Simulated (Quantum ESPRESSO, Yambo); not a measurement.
# Quasiparticle gap of MoS2 (2H monolayer) in Yambo, part 3 of 3

How does a plane-wave GW calculation on MoS2 (2H monolayer) run from the first input to the gap?

Quantum ESPRESSO 7.5 and Yambo 5.3.0; PBE and many-body steps on it, plane waves. Known limits of the many-body steps: not at the basis limit.

So far. Step 3 (Bands along the symmetry lines): The gap is 1.598 eV, as in the run before at this level. Step 4 (Empty states on the mesh, 6×6×1 mesh, 326 bands): On this mesh the gap is 1.598 eV.

## 6. Screening and self-energy, 6×6×1 mesh, 326 bands, screening to 176.9 eV

G0W0 replaces the xc potential by the self-energy, built once from these orbitals. Only a window of levels is corrected, while the sums run over the empty bands that the input names.

This step: G0W0 on PBE with spin-orbit coupling, plane waves, norm-conserving pseudopotentials.

gw3.in

```
HF_and_locXC
gw0
dyson
ppa
em1d
rim_cut
rim_w
RandQpts= 3000000
RandGvec= 100 RL
CUTGeo= "slab z"
RandGvecW= 9 RL
EXXRLvcs= 72 Ry
VXCRLvcs= 288 Ry
Chimod= "HARTREE"
% BndsRnXp
 1 | 326 |
%
NGsBlkXp= 13 Ry
% LongDrXp
 1 | 1 | 0 |
%
% GbndRnge
 1 | 326 |
%
DysSolver= "n"
ExtendOut
PPAPntXp= 27.21138 eV
% QPkrange
 7 | 7 | 23 | 30 |
 1 | 1 | 23 | 30 |
%
```

Launch:

```sh
> OMP_NUM_THREADS=1 mpirun -n 4 yambo -F gw3.in -J gw3 -C gw3 > gw3.log
```

What it wrote:

```text
 Yambo, version 5.3.0

 [02] CORE Variables Setup
 =========================

  [... cell, symmetries and grids as in the set-up ...]

  [02.05] Energies & Occupations
  ==============================

  [X] === General ===
  [X] Electronic Temperature                        :  0.000000  0.000000 [eV K]
  [X] Bosonic    Temperature                        :  0.000000  0.000000 [eV K]
  [X] Finite Temperature mode                       : no
  [X] El. density                                   :  0.18495E+24 [cm-3]
  [X] Fermi Level                                   :  0.324284 [eV]

  [X] === Gaps and Widths ===
  [X] Conduction Band Min                           :  1.597794 [eV]
  [X] Valence Band Max                              :  0.000000 [eV]
  [X] Filled Bands                                  :  26
  [X] Empty Bands                                   :    27   326
  [X] Direct Gap                                    :  1.597794 [eV]
  [X] Direct Gap localized at k                     :   7
  [X] Indirect Gap                                  :  1.597794 [eV]
  [X] Indirect Gap between kpts                     :   7   7
  [X] Last valence band width                       :  1.013851 [eV]
  [X] 1st conduction band width                     :  1.055884 [eV]

 [03] Transferred momenta grid and indexing
 ==========================================

 IBZ Q-points                                      :   7
 BZ  Q-points                                      :   36

 K/Q-points units:
 rlu = crystal or reduced units; cc = cartesian coordinates; iku = interal k-units

 Q [1]          [rlu]:  0.000000  0.000000  0.000000
 Q [2]          [rlu]:  0.72454E-18  0.16667       0.0000
 Q [3]          [rlu]:  0.14491E-17  0.33333       0.0000
 Q [4]          [rlu]: -0.21736E-17 -0.50000       0.0000
 Q [5]          [rlu]:  0.166667  0.166667  0.000000
 Q [6]          [rlu]:  0.166667  0.333333  0.000000
 Q [7]          [rlu]:  0.333333  0.333333  0.000000

 [04] Coloumb potential Random Integration (RIM)
 ===============================================

 Performing RIM of v_slab

  [04.01] RIM initialization
  ==========================

  * Diagonal components only detected *

  8 x (sBL volume)        :  0.058105 [a.u.]
  sBZ random points       :  3000000
  Points outside the sBZ  :  24000829
  RL volume               :  0.261470 [a.u.]
  Integrated volume       :  0.261461 [a.u.]

  [04.02] RIM integrals
  =====================

  Gamma point sphere radius             :  0.047170 [a.u.]
  Points outside the sphere             :  2398884
  [Int_sBZ(q=0) 1/q^2]*(Vol_sBZ)^(-1/3) =:  7.613553
                                 should be <:  7.795600

  Summary of Coulomb integrals for non-metallic bands |Q|[au] RIM/Bare

  Q [1] 0.100000E-4 0.976648 * Q [2] 0.200893 1.066528
  Q [5] 0.347956 1.040626 * Q [3] 0.401785 1.032674
  Q [6] 0.531512 1.019833 * Q [4] 0.602678 1.015592
  Q [7] 0.695913 1.011635
  Non-periodic chartesian directions : none
  Optical renormalization            :  30.23562 [au]
  Polarizability dimension           : length

 [05] Coloumb potential CutOffslab
 =================================

 Cut directionsZ
 Slab Cutoff:Z
 Symmetry test passed : yes

 [06] Dipoles
 ============

  [06.01] Setup: observables and procedures
  =========================================

  [WARNING] [x,Vnl] slows the Dipoles computation. To neglect it rename the ns.kb_pp file

 [07] Dynamic Dielectric Matrix (PPA)
 ====================================

 [WR./gw3//ndb.pp]---------------------------------------------------------------
  Brillouin Zone Q/K grids (IBZ/BZ)                :    7   36    7   36
  RL vectors                                       :  12105 [WF]
  Coulomb cutoff potential                         : slab z
  Electronic Temperature                           :  0.000000 [K]
  Bosonic    Temperature                           :  0.000000 [K]
  PPA    diel. fun.  energies                      : Perdew, Burke & Ernzerhof(X)+Perdew, Burke & Ernzerhof(C)
  wavefunctions                                    : Perdew, Burke & Ernzerhof(X)+Perdew, Burke & Ernzerhof(C)
  Global Gauge                                     : length
  X matrix size                                    :   767
  X band range                                     :     1   326
  X e/h energy range                               : -1.000000 -1.000000 [eV]
  X Time ordering                                  : R
  X Hxc Kernel                                     : HARTREE
  X Drude frequency                                :  0.000000  0.000000
  X poles                                          :  100.0000 [o/o]
  RL vectors in the sum                            :  12105
  [r,Vnl] included                                 : yes
  Field direction                                  :  0.707107E-5  0.707107E-5   0.00000
  BZ energy Double Grid                            : no
  BZ energy DbGd points                            : 0
  BZ Q point size factor                           : -1.000000
  X Optical Averaged directions                    : none

 [08] Local Exchange-Correlation + Non-Local Fock
 ================================================

 [VXC] Plane waves :   78259
 [EXS] Plane waves :   9759

 QP @ state[ 1 ] K range:  1  1
 QP @ state[ 1 ] b range:  23  30
 QP @ state[ 2 ] K range:   7   7
 QP @ state[ 2 ] b range:  23  30

 [xc] Functional : Perdew, Burke & Ernzerhof(X)+Perdew, Burke & Ernzerhof(C)
 [xc] LIBXC used to calculate xc functional
  PP Number of Atomic Species                      :  2
  NLCC RL compoments                               :   78259
  PP Number of Atomic Species                      :  2
  NLCC RL compoments                               :   78259

 [xc] E_xc :  -12.42011 [Ha]
      E_xc :  -24.84023 [Ry]

  Local XC kind (lXC) : Perdew, Burke & Ernzerhof(X)+Perdew, Burke & Ernzerhof(C)
  Non-Local XC kind (nlXC) : Hartree-Fock

  Corrections @ K [1] :  [eV]
 <23|nlXC|23> = -17.77183  0.76534E-17 <23|lXC|23> = -16.05268 -0.11709E-16
 <24|nlXC|24> = -17.77183  0.72307E-17 <24|lXC|24> = -16.05268  0.11063E-17
 <25|nlXC|25> = -16.32411  0.68686E-17 <25|lXC|25> = -15.33910  0.000000
 <26|nlXC|26> = -16.32411  0.10552E-16 <26|lXC|26> = -15.33910  0.94408E-16
 <27|nlXC|27> = -11.20521 -0.20634E-17 <27|lXC|27> = -15.62992  0.11663E-16
 <28|nlXC|28> = -11.20521  0.21965E-18 <28|lXC|28> = -15.62992 -0.31854E-16
 <29|nlXC|29> = -11.12454 -0.17981E-17 <29|lXC|29> = -15.59643  0.20790E-16
 <30|nlXC|30> = -11.12454  0.13434E-17 <30|lXC|30> = -15.59643 -0.78366E-18

  Corrections @ K [7] :  [eV]
 <23|nlXC|23> = -17.64761 -0.30249E-18 <23|lXC|23> = -14.51045  0.000000
 <24|nlXC|24> = -17.60049 -0.14777E-17 <24|lXC|24> = -14.47444  0.000000
 <25|nlXC|25> = -17.00611 -0.64514E-17 <25|lXC|25> = -16.42927  0.59005E-16
 <26|nlXC|26> = -16.69673 -0.27609E-17 <26|lXC|26> = -16.28231 -0.14161E-15
 <27|nlXC|27> = -13.48609 -0.31320E-18 <27|lXC|27> = -17.57602  0.18882E-15
 <28|nlXC|28> = -13.40768  0.32070E-17 <28|lXC|28> = -17.56678 -0.94408E-16
 <29|nlXC|29> = -10.38391 -0.35897E-17 <29|lXC|29> = -15.33433  0.23602E-16
 <30|nlXC|30> = -10.42129  0.21860E-17 <30|lXC|30> = -15.38261 -0.94408E-16

  [08.01] Hartree-Fock occupations report
  =======================================

  [Hartree-Fock] === General ===
  [Hartree-Fock] Electronic Temperature             :  0.000000  0.000000 [eV K]
  [Hartree-Fock] Bosonic    Temperature             :  0.000000  0.000000 [eV K]
  [Hartree-Fock] Finite Temperature mode            : no
  [Hartree-Fock] El. density                        :  0.18495E+24 [cm-3]
  [Hartree-Fock] Fermi Level                        :  0.324284 [eV]

  [Hartree-Fock] === Gaps and Widths ===
  [Hartree-Fock] Conduction Band Min                :  1.840347 [eV]
  [Hartree-Fock] Valence Band Max                   : -0.340983 [eV]
  [Hartree-Fock] Filled Bands                       :  26
  [Hartree-Fock] Empty Bands                        :    27   326
  [Hartree-Fock] Direct Gap                         :  2.575004 [eV]
  [Hartree-Fock] Direct Gap localized at k          :  2
  [Hartree-Fock] Indirect Gap                       :  2.181330 [eV]
  [Hartree-Fock] Indirect Gap between kpts          :   2   5
  [Hartree-Fock] Last valence band width            :  0.696482 [eV]
  [Hartree-Fock] 1st conduction band width          :  5.238037 [eV]

 [09] Dyson equation: Newton solver
 ==================================

  [09.01] RIM-W interpolation
  ===========================

  [WARNING] RIM-W works only for 2D semiconductors with slab cutoff
  Found compatible q grid: 2D
  q_min[ 1 ]:  0.16667      0.75423E-11   0.0000     [rlu]
   0.166667  0.083333  0.000000 [iku]
  q_min[ 2 ]:  0.72454E-18  0.16667       0.0000     [rlu]
   0.18126E-10  0.16667       0.0000     [iku]
  G-vectors :   9
  G-vectors loaded:   65
  Number of interpolated frequencies:  2

  Evaluating coefficients q = 0
  Evaluating coefficients q = 0

  [09.02] RIM-W integrals
  =======================

  8 x (sBL volume)        :  0.058105 [a.u.]
  sBZ random points       :  3000000
  Points outside the sBZ  :  24000829
  RL volume               :  0.261470 [a.u.]
  Integrated volume       :  0.261461 [a.u.]

  [09.03] RIM integrals
  =====================

  Comparison between head Wc = W - v averages: < Wc > [au] RIM-W/RIM

   < -Wc [Q = 1] > 0.420907E-1 0.604628E-4 * < -Wc [Q = 2] > 0.005295 0.005080
   < -Wc [Q = 3] > 0.915183E-3 0.896690E-3 * < -Wc [Q = 4] > 0.308826E-3 0.305512E-3
   < -Wc [Q = 5] > 0.001335 0.001301 * < -Wc [Q = 6] > 0.436292E-3 0.431218E-3
   < -Wc [Q = 7] > 0.208498E-3 0.207041E-3

  Comparison between head Wc = W - v averages: < Wc > [au] RIM-W/RIM

   < -Wc [G = 1,G`=0] > 0.420907E-1 0.604628E-4 * < -Wc [G = 2,G`=0] >-0.002932 0.000000
   < -Wc [G = 3,G`=0] >-0.002932 0.000000 * < -Wc [G = 4,G`=0] > 0.516634E-4  0.00000
   < -Wc [G = 5,G`=0] > 0.516634E-4  0.00000 * < -Wc [G = 6,G`=0] > 0.166911E-3  0.00000
   < -Wc [G = 7,G`=0] > 0.166911E-3  0.00000 * < -Wc [G = 8,G`=0] >-0.394191E-4  0.00000
   < -Wc [G = 9,G`=0] >-0.394191E-4  0.00000

 [10] G0W0 (W PPA)
 =================

 [  GW  ] Bands range     :     1   326
 [GW/PPA] G damping       :  0.100000 [eV]

 QP @ state[ 1 ] K range:  1  1
 QP @ state[ 1 ] b range:  23  30
 QP @ state[ 2 ] K range:   7   7
 QP @ state[ 2 ] b range:  23  30

  Sc/G bands                                       :     1   326
  Sc/G damping                                     :  0.100000 ev
  Sc bands terminator                              : no
  Sx RL components                                 :   9759

  QP @ state[ 1 ] K range                          :  1  1
  QP @ state[ 1 ] b range                          :  23  30
  QP @ state[ 2 ] K range                          :   7   7
  QP @ state[ 2 ] b range                          :  23  30
  GF energies kind                                 : Perdew, Burke & Ernzerhof(X)+Perdew, Burke & Ernzerhof(C)
  GF WF`s kind                                     : Perdew, Burke & Ernzerhof(X)+Perdew, Burke & Ernzerhof(C)
  Xs energies kind                                 : Perdew, Burke & Ernzerhof(X)+Perdew, Burke & Ernzerhof(C)
  Xs WF`s kind                                     : Perdew, Burke & Ernzerhof(X)+Perdew, Burke & Ernzerhof(C)

 [14] Game Over & Game summary
```

This step gave:

```yaml
g0w0_gap_on_the_points_computed: 2.500 eV
starting_gap_on_the_mesh: 1.598 eV
k_of_the_valence_top: 0.3333, 0.3333, 0
k_of_the_conduction_bottom: 0.3333, 0.3333, 0
least_direct_g0w0_gap_on_the_computed_points: 2.500 eV
z_at_the_valence_top: 0.7360
z_at_the_conduction_bottom: 0.7307
```

The gap on the mesh goes from 1.60 eV to 2.50 eV, a correction of +0.90 eV.

Limits: finite bands, cutoff and mesh. v1 is the top filled band, c1 the lowest empty one. The levels before and after the correction (eV, zero at the valence-band top of each column):

```csv
,conduction bottom,valence top
Kohn-Sham,1.60,0.00
G0W0,2.50,0.00
```

```
                        level  energy (eV)
Kohn-Sham  (0.333 0.333 0) v4       -2.215
Kohn-Sham  (0.333 0.333 0) v3       -2.191
Kohn-Sham  (0.333 0.333 0) v2       -0.148
Kohn-Sham  (0.333 0.333 0) v1        0.000
Kohn-Sham  (0.333 0.333 0) c1        1.598
Kohn-Sham  (0.333 0.333 0) c2        1.601
Kohn-Sham  (0.333 0.333 0) c3        2.986
Kohn-Sham  (0.333 0.333 0) c4        3.017
     G0W0  (0.333 0.333 0) v4       -2.712
     G0W0  (0.333 0.333 0) v3       -2.693
     G0W0  (0.333 0.333 0) v2       -0.144
     G0W0  (0.333 0.333 0) v1        0.000
     G0W0  (0.333 0.333 0) c1        2.500
     G0W0  (0.333 0.333 0) c2        2.506
     G0W0  (0.333 0.333 0) c3        3.831
     G0W0  (0.333 0.333 0) c4        3.865
```

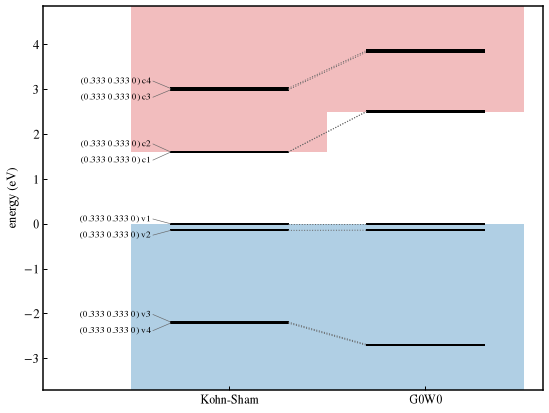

Levels before and after the correction. Shaded: valence and conduction bands.

## 7. Where the time went

Times are wall times on the hardware named with each run, good to a factor of about two.

```csv
step,time,memory (GiB)
ground state,92 s,1.1
bands along the symmetry lines,43 s,0.65
empty states on the mesh,4 min,2.4
```

## 8. Summary of results

| Quantity | Value |
| --- | --- |
| PBE gap | 1.60 eV, direct |
| G0W0 gap on the mesh | 2.50 eV |
| GW settings | 6×6×1 mesh, 326 bands, screening to 176.9 eV, Godby-Needs plasmon pole |
| known limits | not at the basis limit |

G0W0 moves the gap on the mesh from 1.60 eV to 2.50 eV (+0.90 eV), with Z of 0.74 and 0.73 at the edges. Only 2 of the mesh's irreducible points were corrected, so a valley elsewhere could overtake. The dearest step here is «screening and self-energy». Against experiment, by G0W0@PBE: the gap of 2.50 eV lies +0.06 eV from the measured 2.44 eV (electronic, 300 K, on SiO2, 2019); the direct gap of 2.50 eV lies +0.62 eV from the measured 1.88 eV (exciton, 300 K, on PbZr0.2Ti0.8O3, 2019); the gap of 2.50 eV lies +0.17 eV from the measured 2.33 eV (electronic, 300 K, on hBN, 2019); the direct gap of 2.50 eV lies +0.60 eV from the measured 1.9 eV (exciton, suspended, 2023); the gap of 2.50 eV lies +0.10 eV from the measured 2.4 eV (electronic, on HOPG, 2021). An exciton line or allowed optical edge lies below the quasiparticle gap by the binding energy; a forbidden edge can push the onset above it. The computed sheet is free-standing; a substrate or cover screens it further and lowers both gap and binding, while the exciton line moves little. The calculation has static nuclei and no excitons; a measured gap holds zero-point and thermal motion, which mostly lowers it. Bands and cutoff are finite, so the gap is not at the basis limit. The miss can reach some tenths of an eV and take either sign; the mesh is an error of its own. In the G0W0 run levels were corrected at 2 k points alone, so a gap called «on the mesh» is the least over those, and an edge elsewhere would be missed.

[Paths, hosts, dates, memory and timing lines, banners, echoed tables and standing remarks are left out of the program output.]

[Logs are printed without paths, hosts, clocks, repeated set-up lines and the standing remarks that a program may print on its own settings, such as how far it seeks lower states.]

[Runs of the session that timed out or met a known fault of the program may be left out.]

[Hosts, paths, dates, database ids (printed as entryN), source tags and the programs' standing remarks are cut or masked in the printed files.]
